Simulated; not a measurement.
## Run report: CH$_{5}$B, nudged elastic band

CH$_{5}$B, computed with RKS B3LYP-D4/def2-SVP.

It belongs to a series of runs on one base structure; here: band between the two ends.

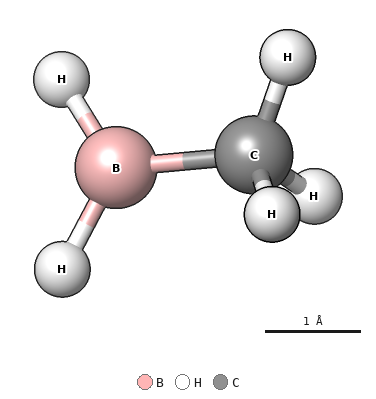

**Figure 1.** The starting structure (ball-and-stick view, seen at a tilt). Bond lengths as drawn: B–C 1.56 Å, B–H 1.21 Å and C–H 1.10 to 1.11 Å.

### Key numbers

```tsv
quantity	value
outcome	converged
highest image above the start	4.202 eV
highest image above the end	0.380 eV
hardware	1 thread of Arm Neoverse V2, 24 GiB of memory available, shared host
wall time	1.7 min
peak memory	0.097 GiB
```

Whether the highest image is a saddle point, and of what order, was not checked.

### Input
```yaml
crystal:
  periodic: [false, false, false]
  atoms:
    - { symbol: B, position_ang: [0.255297, 0.0078, 0.354033] }
    - { symbol: H, position_ang: [-0.032572, -0.140192, 1.521042] }
    - { symbol: C, position_ang: [1.750126, 0.064739, -0.080324] }
    - { symbol: H, position_ang: [2.079177, -0.998171, -0.064668] }
    - { symbol: H, position_ang: [1.943387, 0.445201, -1.094225] }
    - { symbol: H, position_ang: [2.402859, 0.572758, 0.649063] }
    - { symbol: H, position_ang: [-0.647274, 0.047764, -0.450022] }
basis:
  gaussian: { orbitals: def2-SVP }
hamiltonian:
  xc: b3lyp
  dispersion: d4
neb:
  order_check: false
  images: 7
  f_tol: 0.05
  max_iterations: 60
  final_atoms:
    - { symbol: B, position_ang: [-1.13413412, 0.04484264, 0.45808299] }
    - { symbol: H, position_ang: [1.09472282, 0.23960755, 0.87920364] }
    - { symbol: C, position_ang: [1.95678301, 0.06234306, 0.20793336] }
    - { symbol: H, position_ang: [1.99303942, -0.99740094, -0.08071259] }
    - { symbol: H, position_ang: [1.86653974, 0.68876202, -0.69107679] }
    - { symbol: H, position_ang: [2.87249191, 0.32982549, 0.75481353] }
    - { symbol: H, position_ang: [-0.89844279, -0.36808082, -0.69334516] }
  initial_path:
    images:
      - { positions_ang: [[0.255297, 0.0078, 0.354033], [-0.032572, -0.140192, 1.521042], [1.750126, 0.064739, -0.080324], [2.079177, -0.998171, -0.064668], [1.943387, 0.445201, -1.094225], [2.402859, 0.572758, 0.649063], [-0.647274, 0.047764, -0.450022]] }
      - { positions_ang: [[0.19139503, 0.00686878, 0.26627323], [0.14117543, -0.10304183, 1.44700319], [1.76011587, 0.04792277, -0.0130795], [2.08803834, -1.01140757, -0.04257212], [1.87081632, 0.45897994, -1.01850428], [2.44301954, 0.56349663, 0.68059734], [-0.74356053, 0.03708028, -0.48481886]] }
      - { positions_ang: [[0.12749307, 0.00593756, 0.17851347], [0.31492286, -0.06589166, 1.37296438], [1.77010573, 0.03110654, 0.054165], [2.09689968, -1.02464414, -0.02047625], [1.79824564, 0.47275889, -0.94278356], [2.48318009, 0.55423526, 0.71213167], [-0.83984706, 0.02639655, -0.51961571]] }
      - { positions_ang: [[0.0635911, 0.00500633, 0.0907537], [0.48867028, -0.02874149, 1.29892558], [1.7800956, 0.01429031, 0.1214095], [2.10576102, -1.03788071, 0.00161963], [1.72567496, 0.48653783, -0.86706284], [2.52334063, 0.5449739, 0.74366601], [-0.9361336, 0.01571283, -0.55441257]] }
      - { positions_ang: [[-0.00031086, 0.00407511, 0.00299393], [0.66241771, 0.00840868, 1.22488677], [1.79008547, -0.00252592, 0.188654], [2.11462236, -1.05111728, 0.0237155], [1.65310428, 0.50031678, -0.79134212], [2.56350118, 0.53571253, 0.77520034], [-1.03242013, 0.0050291, -0.58920942]] }
      - { positions_ang: [[-0.28376668, 0.01426699, 0.1167662], [0.77049399, 0.0662084, 1.13846599], [1.83175985, 0.01369132, 0.19347384], [2.08422662, -1.03768819, -0.00239152], [1.70646314, 0.54742809, -0.76627578], [2.64074886, 0.48424077, 0.77010364], [-0.99892579, -0.08824838, -0.61524335]] }
      - { positions_ang: [[-0.56722249, 0.02445888, 0.23053846], [0.87857027, 0.12400811, 1.0520452], [1.87343424, 0.02990857, 0.19829368], [2.05383089, -1.02425911, -0.02849854], [1.75982201, 0.5945394, -0.74120945], [2.71799654, 0.43276901, 0.76500694], [-0.96543146, -0.18152586, -0.64127729]] }
      - { positions_ang: [[-0.8506783, 0.03465076, 0.34431073], [0.98664654, 0.18180783, 0.96562442], [1.91510863, 0.04612581, 0.20311352], [2.02343516, -1.01083002, -0.05460556], [1.81318087, 0.64165071, -0.71614312], [2.79524423, 0.38129725, 0.75991024], [-0.93193712, -0.27480334, -0.66731122]] }
      - { positions_ang: [[-1.13413412, 0.04484264, 0.45808299], [1.09472282, 0.23960755, 0.87920364], [1.95678301, 0.06234306, 0.20793336], [1.99303942, -0.99740094, -0.08071259], [1.86653974, 0.68876202, -0.69107679], [2.87249191, 0.32982549, 0.75481353], [-0.89844279, -0.36808082, -0.69334516]] }
```

Launched with:
```bash
dft run input.yaml --threads 1 --pin off --max-ram 2048MiB --backend cpu --events-out ev --progress --plain --runs-dir out
```

### Output
```
Engine: dft, aarch64-unknown-linux-gnu
Functional definition: B3LYP
  parameter a0 = 0.2
  parameter ax = 0.72
  parameter ac = 0.81
  exchange = (1 - a0 - ax)*slater_x + ax*b88_x + a0*exact_x
  correlation = (1 - ac)*vwn_rpa_c + ac*lyp_c
601 factors; integrals over basis functions are off by at most 4.7e-4 eV
mean field evaluation 1: about -1788.6749 eV, gradient 4.2e1 eV
mean field evaluation 2: about -1787.2557 eV, gradient 4.6e1 eV
mean field evaluation 4: about -1793.1535 eV, gradient 5.9e-1 eV
mean field evaluation 8: about -1793.1533 eV, gradient 1.5e-3 eV
mean field -1793.15329248 eV, -65.8971680558 hartree, gradient 6.8e-5 eV, S^2 0.000000; 0 other end points of the search recorded, 0 dependent functions left out
the calculation of the forces begins
reference -1793.15349453 eV, -65.8971754808 hartree; 8, 8 occupied and 45, 45 virtual orbitals, 601 factors
601 factors; integrals over basis functions are off by at most 1.1e-3 eV
mean field evaluation 16: about -1789.3344 eV, gradient 4.8e-1 eV
mean field -1789.33170317 eV, -65.7567272388 hartree, gradient 4.1e-5 eV, S^2 0.000000; 0 other end points of the search recorded, 0 dependent functions left out
[... from here on the field's lines of each further geometry are left out, up to the last ...]
NEB iter   1: max|band force component| = 1.012e1 eV/Å  barrier→ = 6.2077 eV  barrier← = 2.3864 eV  Δτ_max = 0.2000 Å  (202 SCF iters)
NEB iter   2: max|band force component| = 3.760e0 eV/Å  barrier→ = 4.5263 eV  barrier← = 0.7050 eV  Δτ_max = 0.2000 Å  (181 SCF iters)
NEB iter   3: max|band force component| = 3.060e0 eV/Å  barrier→ = 4.3901 eV  barrier← = 0.5688 eV  Δτ_max = 0.2000 Å  (174 SCF iters)
NEB iter   4: max|band force component| = 1.449e0 eV/Å  barrier→ = 4.2564 eV  barrier← = 0.4351 eV  Δτ_max = 0.2000 Å  (175 SCF iters)
NEB iter   5: max|band force component| = 8.129e-1 eV/Å  barrier→ = 4.2169 eV  barrier← = 0.3957 eV  Δτ_max = 0.0853 Å  (171 SCF iters)
NEB iter   6: max|band force component| = 5.630e-1 eV/Å  barrier→ = 4.1976 eV  barrier← = 0.3763 eV  CI = image 5  Δτ_max = 0.1161 Å  (173 SCF iters)
NEB iter   7: max|band force component| = 5.677e-1 eV/Å  barrier→ = 4.2160 eV  barrier← = 0.3947 eV  CI = image 5  Δτ_max = 0.0454 Å  (170 SCF iters)
NEB iter   8: max|band force component| = 1.108e-1 eV/Å  barrier→ = 4.2084 eV  barrier← = 0.3871 eV  CI = image 5  Δτ_max = 0.0399 Å  (167 SCF iters)
NEB iter   9: max|band force component| = 9.213e-2 eV/Å  barrier→ = 4.2049 eV  barrier← = 0.3836 eV  CI = image 5  Δτ_max = 0.0534 Å  (162 SCF iters)
NEB iter  10: max|band force component| = 3.581e-1 eV/Å  barrier→ = 4.2023 eV  barrier← = 0.3811 eV  CI = image 5  Δτ_max = 0.0268 Å  (166 SCF iters)
NEB iter  11: max|band force component| = 1.544e-1 eV/Å  barrier→ = 4.2018 eV  barrier← = 0.3805 eV  CI = image 5  Δτ_max = 0.0533 Å  (164 SCF iters)
NEB iter  12: max|band force component| = 9.097e-2 eV/Å  barrier→ = 4.2016 eV  barrier← = 0.3803 eV  CI = image 5  Δτ_max = 0.0534 Å  (151 SCF iters)
NEB iter  13: max|band force component| = 1.727e-1 eV/Å  barrier→ = 4.2015 eV  barrier← = 0.3802 eV  CI = image 5  Δτ_max = 0.0269 Å  (151 SCF iters)
NEB iter  14: max|band force component| = 5.365e-2 eV/Å  barrier→ = 4.2015 eV  barrier← = 0.3802 eV  CI = image 5  Δτ_max = 0.0186 Å  (142 SCF iters)
NEB iter  15: max|band force component| = 9.139e-2 eV/Å  barrier→ = 4.2015 eV  barrier← = 0.3802 eV  CI = image 5  Δτ_max = 0.0089 Å  (135 SCF iters)
NEB iter  16: max|band force component| = 7.017e-2 eV/Å  barrier→ = 4.2015 eV  barrier← = 0.3802 eV  CI = image 5  Δτ_max = 0.0049 Å  (119 SCF iters)
the calculation of the forces begins
reference -1789.30309795 eV, -65.7556760163 hartree; 8, 8 occupied and 45, 45 virtual orbitals, 601 factors
601 factors; integrals over basis functions are off by at most 8.9e-4 eV
mean field -1788.94147540 eV, -65.7423866330 hartree, gradient 1.8e-5 eV, S^2 0.000000; 1 other end points of the search recorded, 0 dependent functions left out
the calculation of the forces begins
reference -1788.94168199 eV, -65.7423942248 hartree; 8, 8 occupied and 45, 45 virtual orbitals, 601 factors
NEB iter  17: max|band force component| = 4.862e-2 eV/Å  barrier→ = 4.2015 eV  barrier← = 0.3802 eV  CI = image 5  Δτ_max = 0.0000 Å  (274 SCF iters)
```

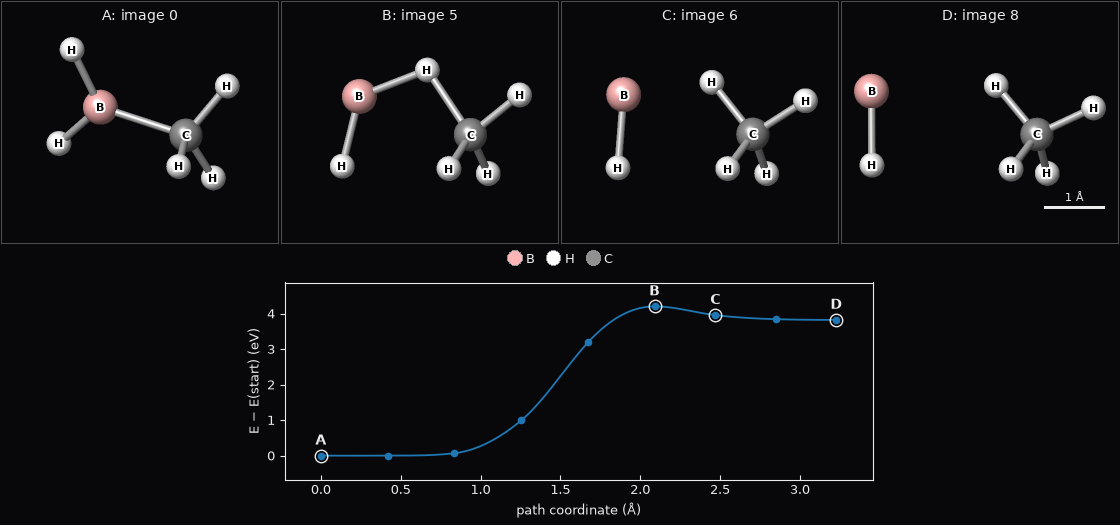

**Figure 2.** Images of the last band (counted from 0; ball-and-stick, seen at a tilt) above the energy along the path; the line is a cubic interpolation that uses the forces. The highest image is number 5, 4.201 eV above the start and 0.380 eV above the end (the climbing image); the end lies 3.821 eV above the start. The path is 3.23 Å long. The band converged in 17 iterations.

```
Total energy: -1789.05047418 eV, -65.7463922642 hartree
Atom 0 at    -0.358699     0.051033     0.472430 Å, force     0.000031    -0.000028     0.000025 eV/Å
Atom 1 at     0.785697     0.302953     1.031424 Å, force    -0.000135     0.000018     0.000023 eV/Å
Atom 2 at     1.726850     0.025489     0.104655 Å, force     0.000183    -0.000127     0.000008 eV/Å
Atom 3 at     1.831756    -1.031124    -0.172600 Å, force    -0.000063     0.000031    -0.000025 eV/Å
Atom 4 at     1.746910     0.684760    -0.772423 Å, force     0.000013     0.000012    -0.000011 eV/Å
Atom 5 at     2.498890     0.317905     0.831984 Å, force    -0.000025     0.000065    -0.000030 eV/Å
Atom 6 at    -0.480403    -0.351116    -0.660572 Å, force    -0.000005     0.000027     0.000010 eV/Å
Dipole moment:     0.483977    -0.067428    -0.261234 e Å
this run last wrote the band of iteration 17 to [file]
```

### The last band as extended XYZ (Å, eV, eV/Å)
```
7
Properties=species:S:1:pos:R:3:forces:R:3 image=0 energy=-1793.25173
B     0.2553    0.0078    0.3540   -0.0025  -0.0135   0.0241
H    -0.0326   -0.1402    1.5210    0.0040   0.0124  -0.0241
C     1.7501    0.0647   -0.0803   -0.0035   0.0204   0.0234
H     2.0792   -0.9982   -0.0647   -0.0068  -0.0038  -0.0111
H     1.9434    0.4452   -1.0942   -0.0010  -0.0005   0.0009
H     2.4029    0.5728    0.6491    0.0038  -0.0081  -0.0093
H    -0.6473    0.0478   -0.4500    0.0060  -0.0069  -0.0039
7
Properties=species:S:1:pos:R:3:forces:R:3 image=1 energy=-1793.25125
B     0.2601    0.0144    0.3715    0.0007  -0.0046   0.0009
H    -0.0765    0.0937    1.5302   -0.0048  -0.0112   0.0028
C     1.7577    0.0586   -0.0537   -0.0003   0.0041   0.0004
H     2.0243   -1.0068   -0.2327   -0.0008  -0.0003   0.0076
H     1.9276    0.5578   -1.0220    0.0032  -0.0063  -0.0072
H     2.4600    0.4428    0.7006    0.0029   0.0066  -0.0041
H    -0.6023   -0.1605   -0.4590   -0.0008   0.0116  -0.0003
7
Properties=species:S:1:pos:R:3:forces:R:3 image=2 energy=-1793.18398
B     0.2521    0.0128    0.3551    0.1440   0.0101   0.0446
H     0.0323    0.3501    1.4850   -0.6373   0.0030   0.1450
C     1.7464   -0.0024   -0.0379    0.1400  -0.0187  -0.0603
H     2.0053   -1.0221   -0.3756    0.1433   0.0054  -0.1573
H     1.8831    0.6655   -0.9067    0.1547  -0.0651  -0.1450
H     2.4264    0.3009    0.7705    0.0857  -0.0164  -0.0775
H    -0.5946   -0.3050   -0.4555   -0.0303   0.0817   0.2505
7
Properties=species:S:1:pos:R:3:forces:R:3 image=3 energy=-1792.26185
B     0.1524    0.0128    0.3279    2.3385  -0.0525  -0.5776
H     0.3725    0.3708    1.4153   -2.4277   0.3708   1.5945
C     1.6909   -0.0056   -0.0010    0.0840  -0.1511  -0.4922
H     1.9116   -1.0420   -0.2941    0.4335  -0.1066  -0.5453
H     1.8147    0.6890   -0.8442    0.4375  -0.1839  -0.5206
H     2.3939    0.2904    0.8063   -0.4018  -0.0859  -0.1991
H    -0.5850   -0.3155   -0.5753   -0.4640   0.2093   0.7403
7
Properties=species:S:1:pos:R:3:forces:R:3 image=4 energy=-1790.06481
B    -0.0874    0.0317    0.3842    3.2938  -0.1872  -1.0300
H     0.6216    0.3525    1.2463   -1.9597   0.7590   2.5567
C     1.6825    0.0043    0.0505   -0.5373  -0.2526  -0.6799
H     1.8595   -1.0421   -0.2222    0.3372  -0.1779  -0.4397
H     1.7774    0.6896   -0.7992    0.3333  -0.0924  -0.4684
H     2.4360    0.2982    0.8253   -0.7410  -0.0951  -0.1806
H    -0.5387   -0.3342   -0.6499   -0.7263   0.0462   0.2418
7
Properties=species:S:1:pos:R:3:forces:R:3 image=5 energy=-1789.05027
B    -0.3587    0.0510    0.4724    0.0000   0.0000   0.0000
H     0.7857    0.3030    1.0314   -0.0001   0.0000   0.0000
C     1.7268    0.0255    0.1047    0.0002  -0.0001   0.0000
H     1.8318   -1.0311   -0.1726   -0.0001   0.0000   0.0000
H     1.7469    0.6848   -0.7724    0.0000   0.0000   0.0000
H     2.4989    0.3179    0.8320    0.0000   0.0001   0.0000
H    -0.4804   -0.3511   -0.6606    0.0000   0.0000   0.0000
7
Properties=species:S:1:pos:R:3:forces:R:3 image=6 energy=-1789.29583
B    -0.6290    0.0526    0.4943   -0.4173  -0.0114   0.0243
H     0.9099    0.2696    0.8842    0.1827  -0.0719  -0.2212
C     1.7874    0.0492    0.1637    0.0929   0.0393   0.0953
H     1.8296   -1.0119   -0.1164    0.0030   0.0387   0.0693
H     1.7473    0.6805   -0.7341    0.0042   0.0154   0.0778
H     2.6319    0.3248    0.8063    0.1977   0.0013  -0.0227
H    -0.5261   -0.3649   -0.6631   -0.0632  -0.0113  -0.0226
7
Properties=species:S:1:pos:R:3:forces:R:3 image=7 energy=-1789.41080
B    -0.9018    0.0417    0.4759   -0.0958  -0.0070  -0.0079
H     0.9978    0.2617    0.8593    0.0294  -0.0021  -0.0092
C     1.8716    0.0598    0.1937    0.0295   0.0052   0.0107
H     1.8880   -0.9999   -0.0947    0.0229   0.0054   0.0098
H     1.8153    0.6912   -0.7032    0.0229   0.0038   0.0104
H     2.7644    0.3100    0.7824    0.0451  -0.0008  -0.0075
H    -0.6842   -0.3646   -0.6786   -0.0539  -0.0045  -0.0062
7
Properties=species:S:1:pos:R:3:forces:R:3 image=8 energy=-1789.43045
B    -1.1341    0.0448    0.4581    0.0031  -0.0024  -0.0012
H     1.0947    0.2396    0.8792    0.0051   0.0047   0.0009
C     1.9568    0.0623    0.2079    0.0100   0.0085  -0.0103
H     1.9930   -0.9974   -0.0807   -0.0007   0.0020  -0.0013
H     1.8665    0.6888   -0.6911    0.0009  -0.0105   0.0131
H     2.8725    0.3298    0.7548   -0.0163  -0.0033  -0.0022
H    -0.8984   -0.3681   -0.6933   -0.0021   0.0010   0.0011
```
